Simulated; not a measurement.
# HgO (model cell, started as CsCl type), mode at q = (0, 0.25, -0.5) of 240.9i cm⁻¹, pattern of space group no. 67: energy from the parent against largest atomic shift, fitted and tested on a withheld row

System: HgO (model cell, started as CsCl type), mode at q = (0, 0.25, -0.5) of 240.9i cm⁻¹, pattern of space group no. 67, 4 Hg and 4 O in the cell. Cell as run: a = 2.963, b = 5.926, c = 6.626 Å, angles 63.4, 90.0, 90.0°, 8 atoms. From the study “HgO (model cell, started as CsCl type): a soft mode frozen in”.

Method: DFT PBEsol, scalar-relativistic, plane waves, PAW; PAW set soft_1. Settings shared by all rows: cutoff 420 eV, Methfessel-Paxton occupations, smearing width 0.2 eV. Of the 2 patterns followed to their end from this parent, this one ends 0.457 meV/atom above the lowest, P4/nmm. Another end point lies within 1 meV/atom; how such a difference moves with mesh and cutoff was not tested. Each path keeps the symmetry of its pattern, so a lower phase may lie along a pattern not tried. Spin-orbit coupling is left out, which can matter for the heavy elements here. The starting cell was built on a prototype and not taken from a measurement, so the phase need not exist.

The table, with one value held back:

| largest atomic shift (Å) | energy from the parent (meV/atom) |
| --- | --- |
| 0 | 0.00 |
| 0.04 | -1.36 |
| 0.08 | -5.31 |
| 0.14 | -15.22 |
| 0.22 | -32.47 |
| 0.32 | -53.18 |
| 0.45 | ? |
| 0.6 | -54.26 |

Choose a law, fit it, and give the withheld energy from the parent (largest atomic shift = 0.45 Å).

**Law.** Measured from the parent, where it is zero, the energy is expanded in even powers of the amplitude, as for a mode whose two signs are alike. In symbols, E = c2 u² + c4 u⁴ + c6 u⁶, with energy from the parent in meV/atom.

**Fit.** Least squares on 6 rows gives c2 = -835.705, c4 = 3565.49 and c6 = -4618.8.

| largest atomic shift (Å) | computed | fit | computed − fit |
| --- | --- | --- | --- |
| 0.04 | -1.36 | -1.328 | -0.032 |
| 0.08 | -5.31 | -5.204 | -0.106 |
| 0.14 | -15.22 | -15.045 | -0.175 |
| 0.22 | -32.47 | -32.619 | 0.149 |
| 0.32 | -53.18 | -53.149 | -0.031 |
| 0.6 | -54.26 | -54.261 | 0.001 |

The quadratic term is negative, so the parent is unstable along this mode; the fit's minimum lies at u = 0.425 Å, 61.8 meV/atom down.

**Prediction.** At largest atomic shift = 0.45 Å the law predicts -61.376 meV/atom. The computed value is -67.06 meV/atom, 5.684 below the prediction (9.3 % of it). The row lies between fitted rows, so this is an interpolation. The miss is 54 times the rms residual of the fit, 0.105.

So the prediction fails: the law follows the fitted rows but not this one.

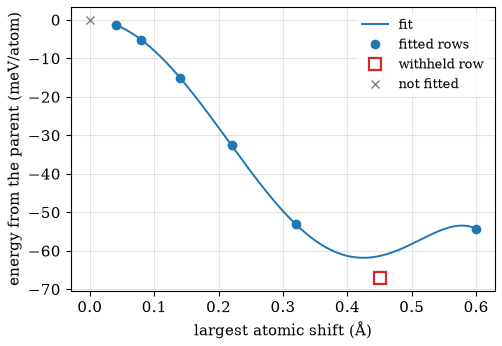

The rows, the fitted law and the withheld row.

Measured cost of this study's runs, whether or not they are used above (PBEsol, HgO, cutoff 420 eV), all on 4 threads of Arm Neoverse V1, shared host:

| run | atoms | k-mesh | q-mesh | runs | wall time |
| --- | --- | --- | --- | --- | --- |
| SCF | 2 | 6×6×6 | – | 1 | 0.4 s |
| cell relaxation | 2 | 8×8×8 | – | 1 | 1.8 s |
| cell relaxation | 2 | 14×14×14 | – | 1 | 3.2 s |
| cell relaxation | 2 | 16×16×16 | – | 1 | 4 s |
| DFPT phonons | 2 | 16×16×16 | – | 1 | 11 s |
| DFPT phonons | 2 | 16×16×16 | 4×4×4 | 1 | 5.8 min |
| SCF | 8 | 12×8×8 | – | 8 | 11 to 12 s each |

[Hosts, paths, dates, database ids (printed as entryN), source tags and the programs' standing remarks are cut or masked in the printed files.]
